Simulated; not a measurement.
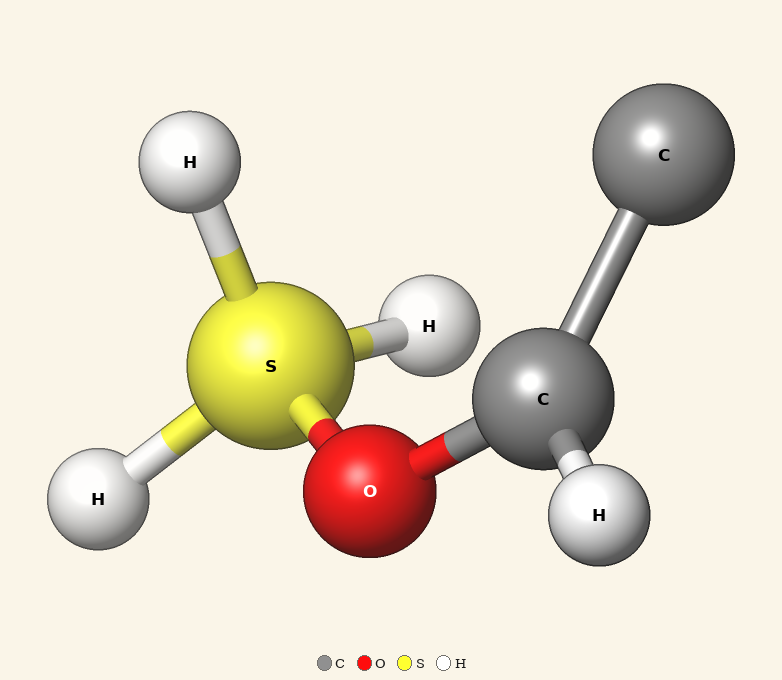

The picture shows the input geometry.

Input file:

```yaml
crystal:
  periodic: [false, false, false]
  atoms:
    - {symbol: C, position_ang: [0.626504, -1.990957, -0.312562]}
    - {symbol: O, position_ang: [-0.530841, 0.208077, 0.585857]}
    - {symbol: C, position_ang: [-0.332071, -1.093047, 0.631900]}
    - {symbol: S, position_ang: [0.166957, 0.955534, -0.405815]}
    - {symbol: H, position_ang: [-0.219949, 2.247049, -0.227231]}
    - {symbol: H, position_ang: [-0.165092, 0.513148, -1.648248]}
    - {symbol: H, position_ang: [1.509788, 0.820010, -0.238365]}
    - {symbol: H, position_ang: [-0.933079, -1.515204, 1.437797]}
basis:
  gaussian: {orbitals: def2-SVP}
hamiltonian: {xc: pbe, dispersion: d4}
relax: {f_tol: 0.03, max_steps: 250}
```

It was started with:

```sh
dft run in.yaml --threads 2 --pin off --events-out ev --progress --plain --max-ram 4352MiB
```

Result (its end):

```
896 factors; their error is unknown
mean field -15004.99158611 eV, -551.4232700411 hartree, gradient 1.2e-5 eV, S^2 0.000000; 1 other end points of the search recorded, 0 dependent functions left out
the calculation of the forces begins
reference -15004.99161125 eV, -551.4232709649 hartree; 20, 20 occupied and 60, 60 virtual orbitals, 896 factors
Total energy: -15005.13920084 eV, -551.4286947822 hartree
Atom 0 at     0.462241    -0.171098    -0.507096 Å, force    -0.007092    -0.007353    -0.012218 eV/Å
Atom 1 at    -1.130313     0.278498     1.270014 Å, force     0.005115     0.015387    -0.003637 eV/Å
Atom 2 at    -0.451126    -0.514357     0.650963 Å, force    -0.016041    -0.012231     0.014169 eV/Å
Atom 3 at     0.516015     1.602957    -0.916169 Å, force    -0.003278     0.002315     0.002406 eV/Å
Atom 4 at    -0.408013     1.901949     0.051052 Å, force     0.007649    -0.003420    -0.002834 eV/Å
Atom 5 at     0.121128    -0.779073    -1.376839 Å, force     0.003620     0.005465     0.002275 eV/Å
Atom 6 at     1.475302    -0.559801    -0.256588 Å, force     0.002893     0.008343     0.004631 eV/Å
Atom 7 at    -0.463017    -1.614464     0.907997 Å, force     0.007133    -0.008506    -0.004792 eV/Å
Dipole moment:     0.133251    -0.487466    -0.064647 e Å
```

Run time: a run of the calculation behind this (8 atoms in its input) needed 33 s of wall time on 2 threads of Arm Neoverse V2. The host was shared with other jobs. The program was a development build.
